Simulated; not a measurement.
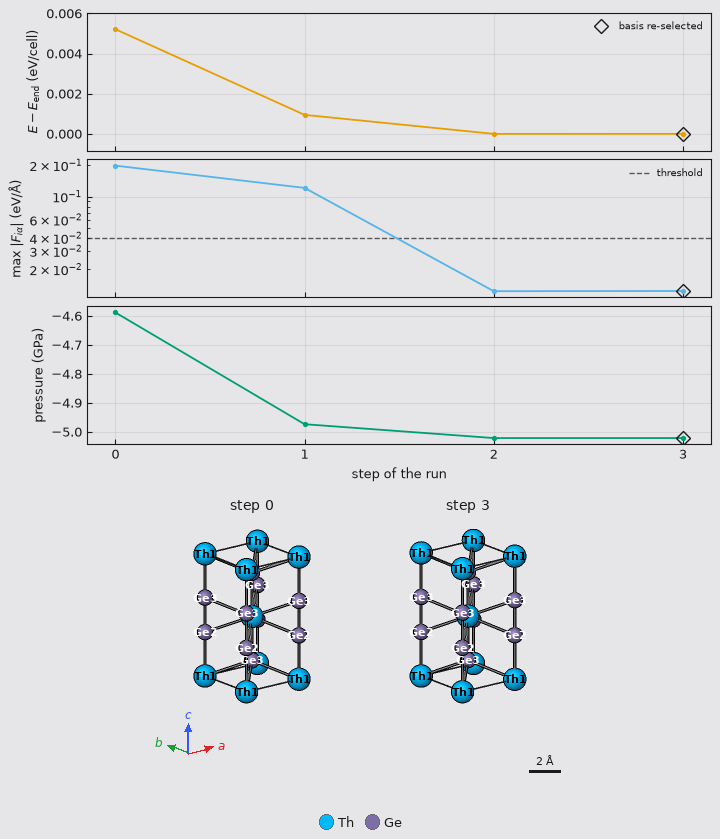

First and last geometry of a relaxation of a crystal of ThGe$_{2}$ (built on the MoSi2 type) (coarse preliminary run), with the history of the run. The picture is a ball-and-stick view of the conventional cell (2 times the calculation's cell), seen from a free direction. Lengths and directions refer to the drawn axes.

Case: volume 25.820 Å^3/atom.

Level of theory: DFT PBEsol, scalar-relativistic, plane waves, PAW.

Input
```yaml
crystal:
  lattice:
    - [-2.1619821574, 2.1619821574, 4.1429415395]
    - [2.1619821574, -2.1619821574, 4.1429415395]
    - [2.1619821574, 2.1619821574, -4.1429415395]
  atoms:
    - { symbol: Th, position: [0.0, 0.0, 0.0] }
    - { symbol: Ge, position: [0.3584185974, 0.3584185974, 0.0] }
    - { symbol: Ge, position: [0.6415814026, 0.6415814026, 0.0] }
basis:
  ecutwfc: 420
  ecutrho_ratio: 4
kpoints:
  mp_grid: { grid: [6, 6, 6] }
hamiltonian:
  xc: pbesol
scf:
  occupations: { method: gaussian, width: 0.05 }
output:
  forces: true
  stress: true
  eigenvalues: true
relax:
  f_tol: 0.04
  max_steps: 40
  cell: { stress_tol: 0.4, fix: [volume] }
```

Launched with:
```bash
dft run input.yaml --threads 4 --pin off --max-ram 4096MiB --backend cpu --events-out ev --progress --plain --runs-dir out
```

> Did the run converge, and what did it change?

It converged. The energy falls by 5.2 meV per cell of the calculation in 2 accepted moves (3 points after the start). The largest force component goes from 0.2 to 0.012 eV/Å. Pressure: −4.59 GPa at the start and −5.02 GPa at the end. The SCF was repeated once at an unchanged geometry on a basis and grid sized afresh for the cell, which shifted the energy by less than 0.05 meV per cell of the calculation at most. The largest moves relative to the cell, 0.006 Å, are those of Ge2 and Ge3. Ge3 goes along +c. Th stays in place. The drawn cell changes at constant volume: a = b 4.324 → 4.308 Å (−0.4 %), c 8.286 → 8.349 Å (+0.8 %). Some distances before and after: Ge2–Ge3 2.346 → 2.377 Å, Th1–Ge2 2.970 → 2.986 Å, Th1–Ge2 (another image) 3.275 → 3.270 Å. The space group stays I4/mmm (No. 139).

Time and hardware: the PBEsol fixed-volume relaxation behind this (3 atoms in its input) needed 4.4 s of wall time on 4 threads (processor not recorded). The program was a development build.
